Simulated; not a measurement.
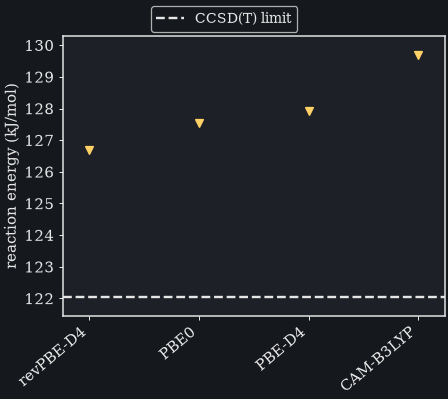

Electronic reaction energy of CH₃BiClF ([CH3][Bi]([F])[Cl]) + CH₄ (C) → C₂H₆BiF ([CH3][Bi]([CH3])[F]) + HCl (Cl) (SMILES in brackets) at several levels (functionals in def2-TZVPP unless a basis is named), isolated molecules at PBE0-D4 triple-zeta geometries, minima by their frequencies, no zero-point or thermal terms. The line is frozen-core CCSD(T) at the basis limit (MP2 extrapolated from triple and quadruple zeta, plus CCSD(T) less MP2 in a smaller set). No dispersion term is added to PBE0 and CAM-B3LYP. Core potentials past Kr. The limit lies 7.8 kJ/mol from CCSD(T)/def2-TZVPP, so the line itself is uncertain by a part of that.

**Which level comes closest to the line (CCSD(T) limit), and which misses most?**

Closest revPBE-D4 (126.7 kJ/mol), against 122.1 kJ/mol; farthest CAM-B3LYP (129.7 kJ/mol).

**What range do the values span, the line included?**

From 122.1 kJ/mol (CCSD(T) limit) to 129.7 kJ/mol (CAM-B3LYP).

Note: outer-core shells are correlated without core-valence functions, which makes the correlated values less sure; spin-orbit coupling is left out, and with Bi it can shift these values.
